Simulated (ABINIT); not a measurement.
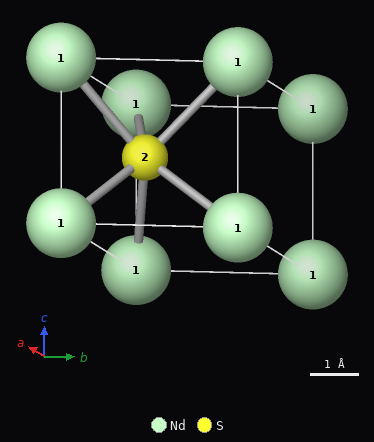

*The input geometry (ball-and-stick view of the cell of the calculation, seen at an oblique angle; atoms are numbered from 1 in the order of the input).*

Near neighbours in the crystal (not all of them lie inside the picture): Nd has 6 S at 2.85 Å; S has 6 Nd at 2.85 Å.

**Single-point calculation of NdS (part 1 of 4)**

The run: single-point calculation of NdS (P-6m2, 2 atoms in the cell). Method and program: Kohn-Sham DFT of a periodic cell, LDA, DFT+U, JTH PAW LDA v2.0, spin-polarised (ABINIT 10.8.3).

The structure was built on a prototype by a generator; it need not be a known phase. The run did not end well.

### Input
```
# Pseudopotentials
pp_dirpath "./"
pseudos "Nd.LDA_PW-JTH.xml, S.LDA_PW-JTH.xml"

# Structure
acell 3.77244555 3.7724455519 3.68171996 Angstrom
rprim
     1.0000000000     0.0000000000     0.0000000000
    -0.5000000011     0.8660254032     0.0000000000
     0.0000000000     0.0000000000     1.0000000000
ntypat 2
znucl 60 16
natom 2
typat 1 2
xred
     0.0000000000     0.0000000000     0.0000000000
     0.6666666667     0.3333333333     0.5000000000

# Plane-wave basis
ecut 25.0
pawecutdg 47.0

# k points
kptopt 2
ngkpt 4 4 4
nshiftk 1
shiftk 0.0 0.0 0.0

# Exchange and correlation
ixc 7

# Bands and occupations
nband 18
occopt 7
tsmear 0.00183747

# Spin
nsppol 2
spinat
     0.0000000000     0.0000000000     3.0000000000
     0.0000000000     0.0000000000     0.0000000000
nsym 1

# DFT+U
usepawu 1
lpawu 3 -1
upawu 6.0 0.0 eV
jpawu 0.0 0.0 eV
usedmatpu 20
dmatpawu
    0.36486  -0.13951   0.04214   0.39222  -0.03800   0.13780   0.19034
   -0.13951   0.21451  -0.20626  -0.01114  -0.04988  -0.32188  -0.01661
    0.04214  -0.20626   0.25803  -0.18662   0.07059   0.30974   0.10671
    0.39222  -0.01114  -0.18662   0.70216  -0.09394  -0.02762  -0.10372
   -0.03800  -0.04988   0.07059  -0.09394   0.02974   0.09407  -0.04758
    0.13780  -0.32188   0.30974  -0.02762   0.09407   0.52121  -0.14631
    0.19034  -0.01661   0.10671  -0.10372  -0.04758  -0.14631   0.90949

    0.00000   0.00000   0.00000   0.00000   0.00000   0.00000   0.00000
    0.00000   0.00000   0.00000   0.00000   0.00000   0.00000   0.00000
    0.00000   0.00000   0.00000   0.00000   0.00000   0.00000   0.00000
    0.00000   0.00000   0.00000   0.00000   0.00000   0.00000   0.00000
    0.00000   0.00000   0.00000   0.00000   0.00000   0.00000   0.00000
    0.00000   0.00000   0.00000   0.00000   0.00000   0.00000   0.00000
    0.00000   0.00000   0.00000   0.00000   0.00000   0.00000   0.00000

# SCF cycle
nstep 80
tolvrs 1.0e-7

# Output
iomode 3
prtwf 0
prtden 0
prteig 0
prtebands 0
enunit 1
prtvol 2
```

Hardware: 1 thread of Arm Neoverse V1, 24 GiB of memory available, shared host.

Command:
```bash
abinit run.abi > log 2>&1
```

### Output
```
.Version 10.8.3 of ABINIT
 Symmetries : space group P1 (#  1); Bravais aP (primitive triclinic)
================================================================================
 Values of the parameters that define the memory need of the present run
     intxc =       0    ionmov =       0      iscf =      17    lmnmax =      32
     lnmax =       8     mgfft =      36  mpssoang =       4    mqgrid =    3001
     natom =       2  nloc_mem =       2    nspden =       2   nspinor =       1
    nsppol =       2      nsym =       1    n1xccc =       1    ntypat =       2
    occopt =       7   xclevel =       1
       mpw =        1836          nfft =       41472          nkpt =          36
 PAW method is used; the additional fine FFT grid is defined by:
   mgfftf=        48    nfftf =    103680
================================================================================
================================================================================

--------------------------------------------------------------------------------
------------- Echo of variables that govern the present computation ------------
--------------------------------------------------------------------------------
 -outvars: echo values of preprocessed input variables --------
            acell      7.1288889144E+00  7.1288889180E+00  6.9574423967E+00 Bohr
              amu      1.44240000E+02  3.20660000E+01
         dmatpawu        0.36486   -0.13951    0.04214    0.39222   -0.03800
                         0.13780    0.19034   -0.13951    0.21451   -0.20626
                        -0.01114   -0.04988   -0.32188   -0.01661    0.04214
                        -0.20626    0.25803   -0.18662    0.07059    0.30974
                         0.10671    0.39222   -0.01114   -0.18662    0.70216
                        -0.09394   -0.02762   -0.10372   -0.03800   -0.04988
                         0.07059   -0.09394    0.02974    0.09407   -0.04758
                         0.13780   -0.32188    0.30974   -0.02762    0.09407
                         0.52121   -0.14631    0.19034   -0.01661    0.10671
                        -0.10372   -0.04758   -0.14631    0.90949    0.00000
                         0.00000    0.00000    0.00000    0.00000    0.00000
                         0.00000    0.00000    0.00000    0.00000    0.00000
                         0.00000    0.00000    0.00000    0.00000    0.00000
                         0.00000    0.00000    0.00000    0.00000    0.00000
                         0.00000    0.00000    0.00000    0.00000    0.00000
                         0.00000    0.00000    0.00000    0.00000    0.00000
                         0.00000    0.00000    0.00000    0.00000    0.00000
                         0.00000    0.00000    0.00000    0.00000    0.00000
                         0.00000    0.00000    0.00000    0.00000    0.00000
                         0.00000    0.00000    0.00000
             ecut      2.50000000E+01 Hartree
           enunit           1
              ixc           7
           kptopt           2
         kptrlatt        4    0    0      0    4    0      0    0    4
          kptrlen      2.78297696E+01
            lpawu           3      -1
            natom           2
            nband          18
            ngfft          36      36      32
          ngfftdg          48      48      45
             nkpt          36
           nspden           2
           nsppol           2
            nstep          80
             nsym           1
           ntypat           2
           occopt           7
        pawecutdg      4.70000000E+01 Hartree
           prtden           0
        prtebands           0
           prteig           0
           prtvol           2
            prtwf           0
            rprim      1.0000000000E+00  0.0000000000E+00  0.0000000000E+00
                      -5.0000000110E-01  8.6602540320E-01  0.0000000000E+00
                       0.0000000000E+00  0.0000000000E+00  1.0000000000E+00
          spgroup           1
           spinat      0.0000000000E+00  0.0000000000E+00  3.0000000000E+00
                       0.0000000000E+00  0.0000000000E+00  0.0000000000E+00
           tolvrs      1.00000000E-07
           tsmear      1.83747000E-03 Hartree
            typat      1  2
            upawu      2.20495933E-01  0.00000000E+00 Hartree
        usedmatpu          20
          usepawu           1
           useylm           1
           xangst      0.0000000000E+00  0.0000000000E+00  0.0000000000E+00
                       1.8862227735E+00  1.0890112266E+00  1.8408599800E+00
            xcart      0.0000000000E+00  0.0000000000E+00  0.0000000000E+00
                       3.5644444543E+00  2.0579329663E+00  3.4787211983E+00
             xred      0.0000000000E+00  0.0000000000E+00  0.0000000000E+00
                       6.6666666670E-01  3.3333333330E-01  5.0000000000E-01
            znucl       60.00000   16.00000

================================================================================

 chkinp: Checking input parameters for consistency.

================================================================================
== DATASET  1 ==================================================================

--- !DatasetInfo
iteration_state: {dtset: 1, }
dimensions: {natom: 2, nkpt: 36, mband: 18, nsppol: 2, nspinor: 1, nspden: 2, mpw: 1836, }
cutoff_energies: {ecut:  25.0, pawecutdg:  47.0, }
electrons: {nelect:   2.00000000E+01, charge:   0.00000000E+00, occopt:   7.00000000E+00, tsmear:   1.83747000E-03, }
meta: {optdriver: 0, ionmov: 0, optcell: 0, iscf: 17, paral_kgb: 0, }
...

 Exchange-correlation functional for the present dataset will be:
  LDA: Perdew-Wang 92 LSD fit to Ceperley-Alder data - ixc=7
  J.P.Perdew and Y.Wang, PRB 45, 13244 (1992)

 Real(R)+Recip(G) space primitive vectors, cartesian coordinates (Bohr,Bohr^-1):
 R(1)=  7.1288889  0.0000000  0.0000000  G(1)=  0.1402743  0.0809874  0.0000000
 R(2)= -3.5644445  6.1737989  0.0000000  G(2)=  0.0000000  0.1619748  0.0000000
 R(3)=  0.0000000  0.0000000  6.9574424  G(3)=  0.0000000  0.0000000  0.1437310
 Unit cell volume ucvol=  3.0621323E+02 bohr^3
 Angles (23,13,12)=  9.00000000E+01  9.00000000E+01  1.20000000E+02 degrees

 Coarse grid specifications (used for wave-functions):

 getcut: wavevector=  0.0000  0.0000  0.0000  ngfft=  36  36  32
         ecut(hartree)=     25.000   => boxcut(ratio)=   2.04346

 Fine grid specifications (used for densities):

 getcut: wavevector=  0.0000  0.0000  0.0000  ngfft=  48  48  45
         ecut(hartree)=     47.000   => boxcut(ratio)=   2.04922

--- Pseudopotential description ------------------------------------------------
- pspini: atom type   1  psp file is ./Nd.LDA_PW-JTH.xml
 Pseudopotential format is: paw10
 basis_size (lnmax)=  8 (lmn_size= 32), orbitals=   0   0   1   1   2   2   3   3
 Spheres core radius: rc_sph= 2.50713347
 Shapefunction is SIN type: shapef(r)=[sin(pi*r/rshp)/(pi*r/rshp)]**2
 Radius for shape functions =  2.31598197
 Compensation charge density is not taken into account in XC energy/potential

- pspini: atom type   2  psp file is ./S.LDA_PW-JTH.xml
 Pseudopotential format is: paw10
 basis_size (lnmax)=  4 (lmn_size=  8), orbitals=   0   0   1   1
 Spheres core radius: rc_sph= 1.90380259
 Shapefunction is SIN type: shapef(r)=[sin(pi*r/rshp)/(pi*r/rshp)]**2
 Radius for shape functions =  1.40128485
 Compensation charge density is not taken into account in XC energy/potential

   1.35003771E+03                                ecore*ucvol(ha*bohr**3)
--------------------------------------------------------------------------------

 ******************************************
 DFT+U Method used: FLL
 ******************************************

================================================================================

--- !BeginCycle
iteration_state: {dtset: 1, }
solver: {iscf: 17, nstep: 80, nline: 4, wfoptalg: 10, }
tolerances: {tolvrs: 1.00E-07, }
...

     iter   Etot(hartree)      deltaE(h)  residm     nres2   difmagsph maxmagsph
 ETOT  1  -70.303344331400    -7.030E+01 8.807E-01 3.158E+02 7.286E-02 7.286E-02
 ETOT  2  -73.848879808370    -3.546E+00 6.817E-01 3.281E+03 1.919E+00 1.985E+00
 ETOT  3  -68.640245208481     5.209E+00 3.080E-01 2.029E+01 8.464E-01 2.831E+00
 ETOT  4  -68.651271791003    -1.103E-02 1.187E-01 2.224E+01 1.742E-01 3.005E+00
 ETOT  5  -68.640693639551     1.058E-02 5.664E-02 1.936E+01 4.810E-02 3.054E+00
 ETOT  6  -68.624498403823     1.620E-02 4.710E-02 2.025E+01 8.827E-02 3.142E+00
 ETOT  7  -68.604366687623     2.013E-02 4.954E-03 1.095E+01 2.835E-02 3.116E+00
 ETOT  8  -68.527906224740     7.646E-02 8.181E-03 1.307E+01 3.597E-01 3.476E+00
 ETOT  9  -68.517596689370     1.031E-02 2.099E-02 9.294E-01 3.551E-01 3.121E+00
 ETOT 10  -68.431550203629     8.605E-02 1.959E-02 9.877E-01 1.015E-01 3.223E+00
[... 60 further cycles ...]
 ETOT 71  -68.440826894657    -5.117E-05 1.051E-03 1.707E-04 7.250E-05 3.239E+00
 ETOT 72  -68.440841270906    -1.438E-05 1.360E-04 1.292E-04 1.989E-05 3.239E+00
 ETOT 73  -68.440864645387    -2.337E-05 1.460E-04 6.547E-05 2.083E-05 3.239E+00
 ETOT 74  -68.440878310382    -1.366E-05 1.011E-04 4.673E-05 7.381E-06 3.239E+00
 ETOT 75  -68.440890854220    -1.254E-05 6.673E-05 4.485E-05 1.628E-05 3.239E+00
 ETOT 76  -68.440892528080    -1.674E-06 2.670E-05 7.456E-05 6.652E-06 3.239E+00
 ETOT 77  -68.440910091037    -1.756E-05 9.947E-05 7.852E-05 3.625E-05 3.239E+00
 ETOT 78  -68.440922810797    -1.272E-05 2.491E-05 8.022E-05 4.043E-05 3.239E+00
 ETOT 79  -68.440939001852    -1.619E-05 5.126E-05 8.670E-05 1.610E-05 3.239E+00
 ETOT 80  -68.440965523784    -2.652E-05 1.324E-04 8.361E-05 5.074E-05 3.239E+00

 Cartesian components of stress tensor (hartree/bohr^3)
  sigma(1 1)= -5.57036399E-05  sigma(3 2)=  7.67388123E-08
  sigma(2 2)= -5.85668707E-05  sigma(3 1)=  9.10495855E-07
  sigma(3 3)=  3.11940953E-06  sigma(2 1)=  2.10000343E-06

 scprqt:  WARNING -
  nstep=   80 was not enough SCF cycles to converge;
  density residual=  8.361E-05 exceeds tolvrs=  1.000E-07

--- !ResultsGS
iteration_state: {dtset: 1, }
comment   : Summary of ground state results
lattice_vectors:
- [  7.1288889,   0.0000000,   0.0000000, ]
- [ -3.5644445,   6.1737989,   0.0000000, ]
- [  0.0000000,   0.0000000,   6.9574424, ]
lattice_lengths: [   7.12889,    7.12889,    6.95744, ]
lattice_angles: [ 90.000,  90.000, 120.000, ] # degrees, (23, 13, 12)
lattice_volume:   3.0621323E+02
convergence: {deltae: -2.652E-05, res2:  8.361E-05, residm:  1.324E-04, diffor: null, }
etotal    :  -6.84409655E+01
entropy   :   0.00000000E+00
fermie    :   2.47448747E-01
cartesian_stress_tensor: # hartree/bohr^3
- [ -5.57036399E-05,   2.10000343E-06,   9.10495855E-07, ]
- [  2.10000343E-06,  -5.85668707E-05,   7.67388123E-08, ]
- [  9.10495855E-07,   7.67388123E-08,   3.11940953E-06, ]
pressure_GPa:   1.0901E+00
xred      :
- [  0.0000E+00,   0.0000E+00,   0.0000E+00, Nd]
- [  6.6667E-01,   3.3333E-01,   5.0000E-01,  S]
cartesian_forces: # hartree/bohr
- [ -9.06700000E-05,  -1.64850785E-04,  -2.44990265E-05, ]
- [  9.06700000E-05,   1.64850785E-04,   2.44990265E-05, ]
force_length_stats: {min:   1.89728840E-04, max:   1.89728840E-04, mean:   1.89728840E-04, }
...

 Integrated electronic and magnetization densities in atomic spheres:
 ------------------------------------------------------------------------------------------------------------
 Radius=ratsph(iatom), smearing ratsm=  0.0000. Diff(up-dn)=approximate z local magnetic moment.
    Atom    Radius    up_density   dn_density  Total(up+dn)  Diff(up-dn)
    1 Nd   2.50713     7.242874     4.004305     11.247178     3.238569
    2  S   1.90380     1.800735     1.822025      3.622760    -0.021291
 ------------------------------------------------------------------------------------------------------------
  Sum:                 9.043608     5.826330     14.869938     3.217278
 Total magnetization (from the atomic spheres):                3.217278
 Total magnetization (exact up - dn):                          3.687505

 ---------- DFT+U DATA ---------------------------------------------------

 ====== For Atom     1, occupations for correlated orbitals. lpawu =   3

 Atom   1. Occ. for lpawu and for spin  1 =   2.99061
 Atom   1. Occ. for lpawu and for spin  2 =   0.02702
 => On atom   1,  local Mag. for lpawu is       -2.963584

 == Occupation matrix for correlated orbitals:
```

Time and hardware: the LDA+U single point behind this (2 atoms in its input) lasted 6.9 min of wall time on one thread of Arm Neoverse V1. The machine was shared with other jobs, which can slow a run.
